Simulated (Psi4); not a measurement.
**Single-point calculation of H$_{2}$O**

- system: H$_{2}$O
- method: wB97X-D/6-31G*, RKS (Psi4 1.11)

The geometry comes from this level: PBE0-D4/def2-TZVP.

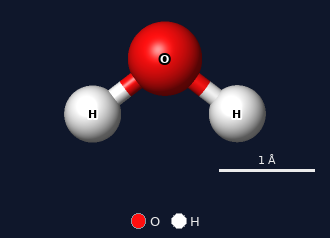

**Figure 1.** The structure as given in the input (ball-and-stick view, seen on its broad side). Bond lengths as drawn: H–O 0.96 Å.

### The input (input.inp)
```
memory 1.6 GB

molecule geom {
  0 1
  O     -0.57202010     0.37832317    -0.26569549
  H      0.88155724     1.03632581     0.59583065
  H     -0.30953714    -1.41464898    -0.33013515
  units bohr
  symmetry c1
}

set {
  basis 6-31G*
  puream true
  scf_type direct
  dft_radial_points 99
  dft_spherical_points 590
  ints_tolerance 1e-08
  maxiter 60
}

e_tot, wfn = energy('wb97x-d', return_wfn=True)
print_variables()
```

Run on 1 thread of Intel Xeon @ 2.90GHz (Ice Lake), 16 GiB of memory available, shared host.

Launched with:
```bash
psi4 input.inp input.out -n 1
```

### What the program printed
```
Psi4 1.11 release

   => Loading Basis Set <=

    Name: 6-31G*
    Role: ORBITAL
    Keyword: BASIS

   => WB97X-D: Empirical Dispersion <=

    Chai and Head-Gordon Dispersion Correction

        s6 =       1.000000

         ---------------------------------------------------------
                                   SCF
                              RKS Reference
                        1 Threads,   1525 MiB Core
         ---------------------------------------------------------

  ==> Geometry <==

    Molecular point group: c1
    Full point group: Cs

    Geometry (in Bohr), charge = 0, multiplicity = 1:

       Center              X                  Y                   Z               Mass
    ------------   -----------------  -----------------  -----------------  -----------------
         O           -0.105684149018     0.063834598905     0.000000000000    15.994914619570
         H            1.582710670059     0.725200445033    -0.000000000000     1.007825032230
         H            0.094573467690    -1.738301853115    -0.000000000000     1.007825032230

  Running in c1 symmetry.

  Rotational constants: A =     27.63130  B =     14.42217  C =      9.47611 [cm^-1]
  Rotational constants: A = 828365.51060  B = 432365.83416  C = 284086.65055 [MHz]
  Nuclear repulsion =    9.171300737834468

  Charge       = 0
  Multiplicity = 1
  Electrons    = 10
  Nalpha       = 5
  Nbeta        = 5

  ==> Algorithm <==

  SCF Algorithm Type is DIRECT.
  DIIS enabled.
  MOM disabled.
  Fractional occupation disabled.
  Guess Type is SAD.
  Energy threshold   = 1.00e-06
  Density threshold  = 1.00e-06
  Integral threshold = 1.00e-08

  ==> Primary Basis <==

  Basis Set: 6-31G*
    Blend: 6-31G*
    Number of shells: 10
    Number of basis functions: 18
    Number of Cartesian functions: 19
    Spherical Harmonics?: true
    Max angular momentum: 2

  ==> DFT Potential <==

   => LibXC <=

    Version 7.1.2

   => Composite Functional: WB97X-D <=

    wB97X-D Hyb-GGA Exchange-Correlation Functional

    Deriv               =              1
    GGA                 =           TRUE
    Meta                =          FALSE

    Exchange Hybrid     =           TRUE
    MP2 Hybrid          =          FALSE

   => Exchange-Correlation Functionals <=

    1.0000   wB97X-D range-separated functional

   => Exact (HF) Exchange <=

    0.7780            HF,LR [omega = 0.2000]
    0.2220               HF

   => LibXC Density Thresholds  <==

    XC_HYB_GGA_XC_WB97X_D:  1.00E-14

   => Molecular Quadrature <=

    Radial Scheme          =       TREUTLER
    Pruning Scheme         =           NONE
    Nuclear Scheme         =       TREUTLER

    Blocking Scheme        =         OCTREE
    BS radius alpha        =              1
    Pruning alpha          =              1
    Radial Points          =             99
    Spherical Points       =            590
    Total Points           =         169261
    Total Blocks           =           1299
    Max Points             =            256
    Max Functions          =             18
    Weights Tolerance      =       1.00E-15

   => Loading Basis Set <=

    Name: (6-31G* AUX)
    Role: JKFIT
    Keyword: DF_BASIS_SCF

  Starting with a DF guess...

  ==> Integral Setup <==

  DFHelper Memory: AOs need 0.001 GiB; user supplied 1.031 GiB.
  SCF_SUBTYPE=INCORE selected. In-core MEM_DF algorithm will be used.
  Using in-core AOs.

  ==> MemDFJK: Density-Fitted J/K Matrices <==

    J tasked:                   Yes
    K tasked:                   Yes
    wK tasked:                  Yes
    Omega:                2.000E-01
    Memory [MiB]:              1055
    Algorithm:                 Core
    Schwarz Cutoff:           1E-08
    Mask sparsity (%):       0.0000
    Fitting Condition:        1E-10

   => Auxiliary Basis Set <=

  Basis Set: (6-31G* AUX)
    Blend: CC-PVDZ-JKFIT
    Number of shells: 42
    Number of basis functions: 116
    Number of Cartesian functions: 131
    Spherical Harmonics?: true
    Max angular momentum: 3

  Cached 100.0% of DFT collocation blocks in 0.087 [GiB].

  Minimum eigenvalue in the overlap matrix is 6.2976027417E-02.
  Reciprocal condition number of the overlap matrix is 1.8257289881E-02.
    Using symmetric orthogonalization.

  ==> Pre-Iterations <==

  SCF Guess: Superposition of Atomic Densities via on-the-fly atomic UHF (no occupation information).

   -------------------------
    Irrep   Nso     Nmo
   -------------------------
     A         18      18
   -------------------------
    Total      18      18
   -------------------------

  ==> Iterations <==

                           Total Energy        Delta E     RMS |[F,P]|

   @DF-RKS iter SAD:   -76.00627952117758   -7.60063e+01   0.00000e+00
   @DF-RKS iter   1:   -76.26855695885517   -2.62277e-01   3.08325e-02 ADIIS/DIIS
   @DF-RKS iter   2:   -76.27275662746885   -4.19967e-03   3.14337e-02 ADIIS/DIIS
   @DF-RKS iter   3:   -76.38537544678579   -1.12619e-01   7.59151e-04 ADIIS/DIIS
   @DF-RKS iter   4:   -76.38547158907609   -9.61423e-05   1.71127e-04 ADIIS/DIIS
   @DF-RKS iter   5:   -76.38547723668115   -5.64761e-06   2.85353e-05 DIIS
   @DF-RKS iter   6:   -76.38547744885305   -2.12172e-07   3.25983e-06 DIIS
   @DF-RKS iter   7:   -76.38547745520763   -6.35458e-09   3.81166e-07 DIIS

  DF guess converged.

  ==> DirectJK: Integral-Direct J/K Matrices <==

    J tasked:                  Yes
    K tasked:                  Yes
    wK tasked:                 Yes
    Omega:               2.000E-01
    Integrals threads:           1
    Screening Type:           CSAM
    Screening Cutoff:        1E-08
    Incremental Fock:           No

   @RKS iter   8:   -76.38533613762236   -7.63853e+01   1.78266e-05 DIIS
   @RKS iter   9:   -76.38533617951103   -4.18887e-08   9.95364e-06 DIIS
   @RKS iter  10:   -76.38533619009205   -1.05810e-08   4.01209e-06 DIIS
   @RKS iter  11:   -76.38533619188692   -1.79487e-09   2.04588e-07 DIIS
  Energy and wave function converged.

  ==> Post-Iterations <==

   Electrons on quadrature grid:
      Ntotal   =   10.0000000154 ; deviation = 1.544e-08

    Orbital Energies [Eh]
    ---------------------

    Doubly Occupied:

       1A    -19.250312     2A     -1.099916     3A     -0.609856
       4A     -0.457236     5A     -0.378729

    Virtual:

       6A      0.163006     7A      0.247909     8A      0.877327
       9A      0.965319    10A      0.985672    11A      1.022720
      12A      1.166075    13A      1.475517    14A      1.819563
      15A      1.831229    16A      1.868877    17A      2.391281
      18A      2.689549

    Final Occupation by Irrep:
              A
    DOCC [     5 ]
    NA   [     5 ]
    NB   [     5 ]

  @RKS Final Energy:   -76.38533619188692

   => Energetics <=

    Nuclear Repulsion Energy =              9.1713007378344678
    One-Electron Energy =                -123.1091823985946263
    Two-Electron Energy =                  44.0504599400067534
    DFT Exchange-Correlation Energy =      -6.4978867478307256
    Empirical Dispersion Energy =          -0.0000277233028124
    VV10 Nonlocal Energy =                  0.0000000000000000
    Total Energy =                        -76.3853361918869211

Computation Completed

Properties will be evaluated at   0.000000,   0.000000,   0.000000 [a0]

Properties computed using the SCF density matrix

 Multipole Moments:

 ------------------------------------------------------------------------------------
     Multipole            Electronic (a.u.)      Nuclear  (a.u.)        Total (a.u.)
 ------------------------------------------------------------------------------------

 L = 1.  Multiply by 2.5417464519 to convert [e a0] to [Debye]
 Dipole X            :         -0.1152174            0.8318109            0.7165935
 Dipole Y            :          0.0695761           -0.5024246           -0.4328485
 Dipole Z            :         -0.0000000           -0.0000000           -0.0000000
 Magnitude           :                                                    0.8371762

 ------------------------------------------------------------------------------------

	total time  =          3 seconds =       0.05 minutes

  Variable Map:
  ----------------------------------------------------------------------------
  "CURRENT ENERGY"                       =>     -76.385336191887
  "CURRENT REFERENCE ENERGY"             =>     -76.385336191887
  "DD SOLVATION ENERGY"                  =>       0.000000000000
  "DFT FUNCTIONAL TOTAL ENERGY"          =>     -76.385308468584
  "DFT TOTAL ENERGY"                     =>     -76.385336191887
  "DFT VV10 ENERGY"                      =>       0.000000000000
  "DFT XC ENERGY"                        =>      -6.497886747831
  "DISPERSION CORRECTION ENERGY"         =>      -0.000027723303
  "GRID ELECTRONS ALPHA"                 =>       5.000000007722
  "GRID ELECTRONS BETA"                  =>       5.000000007722
  "GRID ELECTRONS TOTAL"                 =>      10.000000015444
  "NUCLEAR REPULSION ENERGY"             =>       9.171300737834
  "ONE-ELECTRON ENERGY"                  =>    -123.109182398595
  "PCM POLARIZATION ENERGY"              =>       0.000000000000
  "PE ENERGY"                            =>       0.000000000000
  "SCF ITERATION ENERGY"                 =>     -76.385336191887
  "SCF ITERATIONS"                       =>      11.000000000000
  "SCF TOTAL ENERGY"                     =>     -76.385336191887
  "TWO-ELECTRON ENERGY"                  =>      44.050459940007
  "WB97X-D DISPERSION CORRECTION ENERGY" =>      -0.000027723303
  "XC GRID RADIAL POINTS"                =>      99.000000000000
  "XC GRID SPHERICAL POINTS"             =>     590.000000000000
  "XC GRID TOTAL POINTS"                 =>  169261.000000000000

  Array Variable Map:
  ----------------------------------------------------------------------------
  "CURRENT DIPOLE"                       =>       0.716593502966 ... -0.000000000000 1 by 3
  "SCF DIPOLE"                           =>       0.716593502966 ... -0.000000000000 1 by 3
  "SCF TOTAL ENERGIES"                   =>     -76.385336137622 ... -76.385336191887 1 by 4

    Psi4 run time: 0:00:03.02
```

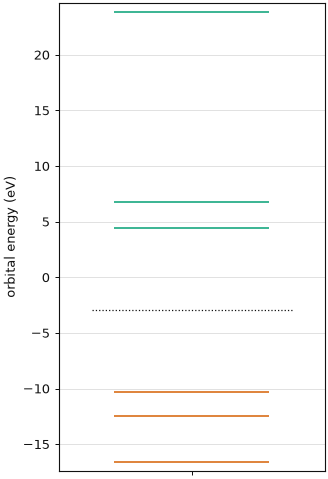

**Figure 2.** Orbital energies near the frontier; the dotted line parts filled from empty levels, and levels within 0.02 eV of each other stand side by side. Highest filled −10.31 eV, lowest empty 4.44 eV, 14.75 eV apart.

### Key numbers

| quantity | value |
| --- | --- |
| outcome | converged |
| total energy | −76.385336 hartree |
| dispersion energy | −0.000028 hartree |
| basis functions | 18 |
| HOMO | −10.31 eV |
| LUMO | 4.44 eV |
| dipole moment | 2.13 D |
| wall time | 3.9 s |
| peak memory | 0.3 GiB |
